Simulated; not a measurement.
Run report: W₂Br₃, single-point calculation

The run: single-point calculation of W₂Br₃ (10 atoms in the cell). Method and program: DFT, PBE, plane waves, PAW, spin-polarised.

The structure was made by swapping elements on the sites of another compound; it need not be a known phase. Some settings of this run were made unusual or wrong on purpose.

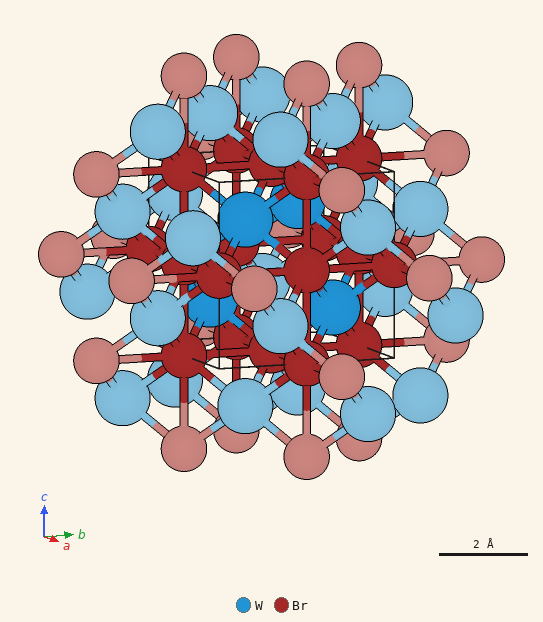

*The structure as given in the input (ball-and-stick view of the cell of the calculation, seen slightly off an axis; neighbours outside the cell are drawn fainter).*

**The input**
```yaml
crystal:
  lattice:
    - [4.31313836, 0.0, 0.0]
    - [0.0, 4.31313836, 0.0]
    - [0.0, 0.0, 4.31313836]
  atoms:
    - { symbol: W, position: [0.25, 0.25, 0.25], spin: 1.12 }
    - { symbol: W, position: [0.25, 0.75, 0.75], spin: 1.12 }
    - { symbol: W, position: [0.75, 0.75, 0.25], spin: 1.12 }
    - { symbol: W, position: [0.75, 0.25, 0.75], spin: 1.12 }
    - { symbol: Br, position: [0.0, 0.5, 0.5] }
    - { symbol: Br, position: [0.0, 0.5, 0.0] }
    - { symbol: Br, position: [0.5, 0.0, 0.5] }
    - { symbol: Br, position: [0.0, 0.0, 0.5] }
    - { symbol: Br, position: [0.5, 0.0, 0.0] }
    - { symbol: Br, position: [0.5, 0.5, 0.0] }
basis:
  ecutwfc: 420
kpoints:
  mp_grid: { grid: [6, 6, 6] }
hamiltonian:
  xc: pbe
scf:
  occupations: { method: gaussian, width: 0.1 }
  max_iter: 60
output:
  forces: true
  eigenvalues: true
  stress: true
magnetization:
  spin_polarized: true
```

Machine: 1 thread of Arm Neoverse V2, 112 GiB of memory available, shared host.

Run as:
```bash
dft run input.yaml --threads 1 --pin off --max-ram 2560MiB --backend cpu --events-out ev --progress --plain --runs-dir out
```

**Log**
```
Engine: dft, aarch64-unknown-linux-gnu
Pseudopotentials: kind: paw
Pseudopotential: W, paw, valence charge 14, recommended cutoff 420 eV (normal), W.paw
Pseudopotential: Br, paw, valence charge 7, recommended cutoff 420 eV (normal), Br.paw
Functional definition: PBE
  parameter kappa = 0.804
  parameter beta = 0.06672455060314922
  exchange = pbe_x(kappa = kappa, mu = beta*pi^2/3)
  correlation = pbe_c(beta = beta)
Crystal: 10 atoms, lattice volume = 80.238 Å³
Basis set: ecut = 420 eV, 1551 PW (Γ), exchange–correlation on 60×60×60 points (8 copies of the dense FFT grid, shifted against one another)
Bands: 62, of which v1, the nominal top of the filled ones, is band 49 counted from 1 (48 counted from 0)
Symmetry: 48 space group operations
Space group: Pn-3m (ITA 224), of the structure as read, at distance tolerance 4.3e-5 Å
Magnetic group: BNS 224.110 (UNI 1612), of the structure as read, at distance tolerance 4.3e-5 Å
k-points: 20 of 216
Non-local potential: W, projectors of the file, l = 0: 3, l = 1: 2, l = 2: 2, l = 3: 1
Non-local potential: Br, projectors of the file, l = 0: 2, l = 1: 2, l = 2: 2
PAW form: soft (Blöchl's): semilocal exchange-correlation on the pseudo side does not see the compensation charge
PAW one-centre angular grid: W, 590 points (default); XC on 64 Gauss nodes
PAW one-centre angular grid: Br, 110 points (default); XC on 64 Gauss nodes
Initial density: superposition of atomic densities (chi_scale 0.1, normalization cell)
Starting moments: Σ|m| = 4.48 μB on 4 of 10 sites
Initial wavefunctions: pseudopotential atomic-orbital guess
Functional: x = pbe(κ = 0.804, μ = 0.2195149727645171), c = pbe(β = 0.06672455060314922)
SCF iter   1: F=—  HF=-57982.267553 eV  |F-HF|=—  |Δ(HF+E_count)|=         —  Δρ=6.25e-2 (↑4.78e-2 ↓6.25e-2)  dr2=5.33e0  dr2_m=9.19e-1  M=0.173 μB ∫|m|=0.239 μB  β_m=0.30  ethr=3.10e-3  ⟨swp⟩=10.3  Hψ=14352  notcnv=0  defer=23
Mixer restart at iter 1: flushing history
preconditioner: auto → Kerker (q_TF=auto, 2.821 Å⁻¹)  [metal: Δε(μ)=0.004 eV  Ē_g=15.791 eV  σ=0.100 eV  W_gap=0.02  n_scr=26 (ndim 8)  ℏωp=33.7 eV  f_vac=0.000  D(μ)=1.98/eV (n_scr^D=18)]
spin=Collinear: Kerker preconditioning applied to the charge; magnetization (m = ρ↑ − ρ↓) channel mixes plain (no charge-response kernel on spin).
SCF iter   2: F=—  HF=-58002.651822 eV  |F-HF|=—  |Δ(HF+E_count)|=    2.04e1  Δρ=4.95e-2 (↑3.36e-2 ↓4.95e-2)  dr2=3.95e0  dr2_m=4.38e-1  M=0.206 μB ∫|m|=0.235 μB  β_m=0.65  ethr=3.10e-3  ⟨swp⟩=2.0  Hψ=3094  notcnv=0  defer=174
SCF iter   3: F=—  HF=-58033.570587 eV  |F-HF|=—  |Δ(HF+E_count)|=    3.09e1  Δρ=2.06e-2 (↑1.78e-2 ↓2.06e-2)  dr2=1.41e0  dr2_m=3.22e-3  M=0.046 μB ∫|m|=0.049 μB  β_m=0.82  ethr=3.10e-3  ⟨swp⟩=3.0  Hψ=4942  notcnv=0  defer=249
SCF iter   4: F=—  HF=-58033.412533 eV  |F-HF|=—  |Δ(HF+E_count)|=   1.58e-1  Δρ=5.08e-3 (↑4.36e-3 ↓5.08e-3)  dr2=5.92e-2  dr2_m=1.02e-3  M=-0.018 μB ∫|m|=0.021 μB  β_m=0.81  ethr=1.43e-3  ⟨swp⟩=3.4  Hψ=5013  notcnv=0  defer=238
SCF iter   5: F=—  HF=-58033.447114 eV  |F-HF|=—  |Δ(HF+E_count)|=   3.46e-2  Δρ=2.47e-3 (↑2.09e-3 ↓2.47e-3)  dr2=1.62e-2  dr2_m=1.35e-4  M=-0.007 μB ∫|m|=0.008 μB  β_m=0.91  ethr=6.04e-5  ⟨swp⟩=3.0  Hψ=4052  notcnv=0  defer=234
SCF iter   6: F=—  HF=-58033.459455 eV  |F-HF|=—  |Δ(HF+E_count)|=   1.23e-2  Δρ=3.13e-4 (↑3.08e-4 ↓3.13e-4)  dr2=2.47e-4  dr2_m=9.92e-8  M=-0.000 μB ∫|m|=0.000 μB  β_m=0.95  ethr=1.65e-5  ⟨swp⟩=2.5  Hψ=4660  notcnv=0  defer=234
SCF iter   7: F=—  HF=-58033.459491 eV  |F-HF|=—  |Δ(HF+E_count)|=   3.58e-5  Δρ=5.50e-5 (↑5.49e-5 ↓5.50e-5)  dr2=6.13e-6  dr2_m=1.04e-8  M=0.000 μB ∫|m|=0.000 μB  β_m=0.98  ethr=2.52e-7  ⟨swp⟩=2.2  Hψ=4105  notcnv=0  defer=234
SCF iter   8: F=—  HF=-58033.459493 eV  |F-HF|=—  |Δ(HF+E_count)|=   1.96e-6  Δρ=2.82e-5 (↑2.32e-5 ↓2.82e-5)  dr2=2.56e-6  dr2_m=1.33e-8  M=0.000 μB ∫|m|=0.000 μB  β_m=0.99  ethr=6.25e-9  ⟨swp⟩=3.0  Hψ=4943  notcnv=0  defer=234
SCF iter   9: F=—  HF=-58033.459493 eV  |F-HF|=—  |Δ(HF+E_count)|=   6.10e-7  Δρ=2.11e-6 (↑2.11e-6 ↓2.03e-6)  dr2=1.29e-8  dr2_m=3.67e-11  M=0.000 μB ∫|m|=0.000 μB  β_m=0.99  ethr=2.61e-9  ⟨swp⟩=2.5  Hψ=4239  notcnv=0  defer=234
SCF iter  10: F=-58033.459493 eV  HF=-58033.459493 eV  |F-HF|=4.73e-10  |Δ(HF+E_count)|=   1.68e-9  Δρ=5.12e-7 (↑4.61e-7 ↓5.12e-7)  dr2=8.33e-10  dr2_m=1.55e-12  M=0.000 μB ∫|m|=0.000 μB  ethr=1.31e-11  ⟨swp⟩=11.8  Hψ=13693  notcnv=0
SCF 1 converged in 10 iterations: F = -58033.459493 eV  dr2 = 8.33e-10
  greatest PAW one-centre occupation: 1.003 electrons in one spin orbital (limit 2), on the W atom at site 3 (counted from 0), in its partial waves of l = 1
```

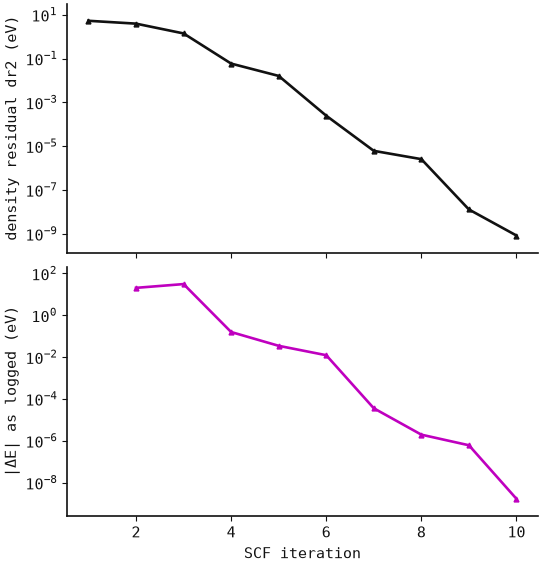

*Convergence of the self-consistent field: density residual dr2 and size of the energy change against the SCF iteration.*

The residual falls at every step.

```
WARN: the starting moments were not kept: the SCF closed with an absolute magnetisation of 1.1e-6 μB, where they sum to 4.48 μB in size (4 sites). That is at most 0.1 of that sum. Measured as dr2_m measures the in/out step, that magnetisation stands 9.4e-14 eV from none, at or under the dr2_threshold of 1.0e-7 eV: it is no larger than a step whose dr2_m would equal this threshold. The system may hold no moment; this SCF shows only that its start led to no more than that. To try another start: raise the starting moments (crystal.atoms[].spin, magnetization.per_species, magnetization.initial_magnetization, or on a non-collinear deck that types none of these the spinor_matrix: blocks that start its atoms; where the total moment is fixed, keep their sum and leave initial_magnetization as it is; typed ones take the place of any that the run laid by itself, positive ones on a crystal's lanthanoids without a Hubbard term where scf.initial_density.shell_occupations: [] is typed) or, if the notice of its spin-set hold's release reads "site moments contracting" or "site moments show no strong build", lengthen the hold (scf.mixing.spin_hold: { on: { confirm: 4 } }). Each may lead to a state that holds a moment. A second SCF, from the converged charge density, with the starting moments and any scf.initial_density.shell_occupations laid on it anew, would have followed, and was not run: the deck does not ask for one (magnetization.retry_lost_moments is false, the default). To let it run, set magnetization.retry_lost_moments: true and run the deck again, where that key's refused combinations let it; where memory then withholds it, that run's warning says so.
SCF converged after 10 iterations
Magnetization: 0.0000 μB (49.0000 up, 49.0000 down)
Absolute magnetization: 0.0000 μB (∫|ρ↑−ρ↓|, with the PAW one-centre terms)
Spin contamination: 0.0000 ħ² per cell (⟨S²⟩ above its minimum at these occupations)
Per-site moments (μB) at R_I (Å): [(7.323774180137464e-8, 0.7704030241456625), (7.323774180796997e-8, 0.7704030241456625), (7.323774182245237e-8, 0.7704030241456625), (7.323774181742609e-8, 0.7704030241456625), (-1.4313999630519467e-8, 0.7704030241456625), (-1.4313999732248642e-8, 0.7704030241456625), (-1.4313999782256114e-8, 0.7704030241456625), (-1.431399960773618e-8, 0.7704030241456625), (-1.4313999587038152e-8, 0.7704030241456625), (-1.431399967005835e-8, 0.7704030241456625)]
Free energy (F): -58033.459493 eV
Harris-Foulkes:  -58033.459493 eV  (|F-HF|=4.73e-10)
Internal energy: -58033.437880 eV  (E = F + TS)
E sigma→0 (E₀):  -58033.448687 eV
Entropy (-TS):   -0.021613 eV (-2.161 meV/atom)
Fermi energy:    37.753098 eV
--- Per-component energies (eV) ---
  E_band       = 1338.634956
  E_kinetic    = 3247.672446
  E_local      = -2365.525810  (includes V_loc(G=0)·N_el)
  E_nonlocal   = 589.514552
  E_hartree    = 1155.154422
  E_xc         = -2840.404858
  E_vxc        = -1815.322207  (∫ρ·V_xc dr)
  E_paw        = -47793.379180  (= ΣΔE_a)
  E_vpaw       = -628.012118  (= ΣTr[D̂ρ^β])
  E_aug_tail   = -0.000349  (compensation charges beyond the density's cutoff)
  E_ewald      = -10026.469102
  E_smearing   = -0.021613  (= −TS)
  E_closure    = -0.000000  (closes the sum)
  Σ components = -58033.459493   (vs F -58033.459493, Δ=0.00e0)
--- Forces (eV/Å), atoms counted from 1 ---
  atom   1  W      0.00000000    -0.00000000    -0.00000000
  atom   2  W      0.00000000    -0.00000000     0.00000000
  atom   3  W      0.00000000    -0.00000000     0.00000000
  atom   4  W      0.00000000    -0.00000000    -0.00000000
  atom   5  Br     0.00000000    -0.00000000     0.00000000
  atom   6  Br     0.00000000     0.00000000     0.00000000
  atom   7  Br     0.00000000     0.00000000    -0.00000000
  atom   8  Br     0.00000000    -0.00000000     0.00000000
  atom   9  Br     0.00000000     0.00000000    -0.00000000
  atom  10  Br     0.00000000    -0.00000000     0.00000000
  max |Σ_I F_I| component: 2.31e-17 eV/Å
--- Stress (GPa, compression-positive) ---
     1039.573482       0.000000      -0.000000
        0.000000    1039.573482       0.000000
        0.000000       0.000000    1039.573482
  P = ⅓ Tr σ = 1039.5735 GPa (10395.735 kbar)
--- Band table (eV; the first three rows and the last of 40) ---
  k-point 0 ↑: bands = ["-37.5754", "-37.4633", "-37.4633", "-37.4633", "-6.3971", "-6.3971", "-4.8471", "-4.8471", "-4.8471", "-4.1741", "-4.1741", "-4.1741", "-2.9548", "-2.0257", "-2.0257", "-2.0257", "8.3948", "13.4343", "13.4343", "17.0178", "17.0178", "17.0178", "18.1187", "18.1187", "22.0894", "22.5384", "22.5384", "22.5384", "25.4666", "25.4666", "25.4666", "27.3352", "29.0608", "29.0608", "29.0608", "30.3858", "30.3858", "30.3858", "30.8466", "30.8466", "31.8829", "31.8829", "31.8829", "34.7975", "34.7975", "34.7975", "37.0108", "37.0108", "37.0108", "37.3245", "38.5768", "38.5768", "38.5768", "40.0036", "45.2599", "45.2599", "45.6228", "45.6228", "45.6229", "46.1592", "46.3512", "46.3512"]
  k-point 1 ↑: bands = ["-37.5680", "-37.4709", "-37.4633", "-37.4633", "-6.3071", "-6.2777", "-4.9679", "-4.8193", "-4.8193", "-4.3634", "-4.2059", "-4.2059", "-2.9030", "-2.1049", "-2.0360", "-2.0360", "8.8539", "13.6923", "13.7408", "15.8100", "17.3792", "17.3792", "17.7857", "18.2087", "21.4346", "22.7081", "22.7081", "24.1764", "24.2435", "24.2435", "25.6609", "27.2785", "28.5041", "28.5041", "28.7678", "28.9550", "30.8693", "30.8693", "31.0264", "31.5763", "32.3706", "32.7731", "32.7731", "34.3604", "35.3238", "35.3238", "36.0917", "37.2158", "37.2158", "37.4392", "38.8621", "38.8621", "40.1030", "40.5828", "44.3553", "44.3765", "44.3765", "44.4229", "44.7299", "44.7299", "45.0572", "46.3212"]
  k-point 2 ↑: bands = ["-37.5476", "-37.4916", "-37.4632", "-37.4632", "-6.0525", "-5.9350", "-5.2830", "-4.8422", "-4.7533", "-4.7533", "-4.2797", "-4.2797", "-2.7560", "-2.3018", "-2.0565", "-2.0565", "10.1037", "13.8706", "14.4419", "14.5772", "16.8990", "17.0460", "18.4248", "18.4248", "22.0665", "22.0665", "22.3998", "23.2056", "23.2056", "26.0135", "26.1773", "26.2206", "27.1729", "27.1729", "27.8771", "28.0057", "31.5542", "31.6804", "31.6804", "32.0415", "32.9420", "33.4044", "34.5146", "34.5146", "35.6557", "36.4677", "36.4677", "37.7544", "37.7544", "38.0021", "39.4900", "39.4900", "41.4814", "41.6534", "41.6534", "41.8475", "41.9105", "42.7758", "42.7758", "44.5516", "44.9864", "45.1247"]
  k-point 19 ↓: bands = ["-37.4965", "-37.4965", "-37.4965", "-37.4749", "-6.2471", "-6.2471", "-6.2471", "-4.2971", "-4.2971", "-4.2971", "-4.2103", "-4.2103", "-2.9512", "-1.9998", "-1.9998", "-1.9998", "10.9940", "10.9940", "10.9940", "18.2981", "18.2981", "18.2981", "20.2121", "20.2121", "20.2121", "22.6086", "22.6086", "23.8943", "25.1272", "25.1272", "25.1272", "25.2945", "29.8287", "29.8287", "29.8287", "29.9023", "29.9023", "29.9023", "31.4993", "31.4993", "32.1128", "32.1128", "32.1128", "32.3545", "32.8357", "32.8357", "33.1708", "33.1708", "33.1708", "37.8779", "37.8779", "37.8779", "39.4907", "39.4907", "39.4907", "40.6885", "45.7119", "47.0834", "47.0834", "47.0834", "48.6991", "48.6991"]
```

**Outcome**

```csv
quantity,value
outcome,converged
space group (tolerance 0.01 Å),Pn-3m (224)
electrons treated,98
free energy,−58033.4595 eV
Fermi energy,37.753 eV
gap on the k-point mesh,none (metallic)
net moment of the cell,0.00 μB
integrated absolute moment,0.00 μB
pressure,1039.57 GPa
largest force (length of the vector),under 0.001 eV/Å
wall time,19 s
peak memory,0.49 GiB
```

**What went wrong**

The input was spoiled on purpose: a lattice far too small (`crystal.lattice`). The atoms are squeezed together and the pressure is enormous. The program still converged, but the numbers can't be taken as results for the intended system. The program warns: some starting moments were not kept.
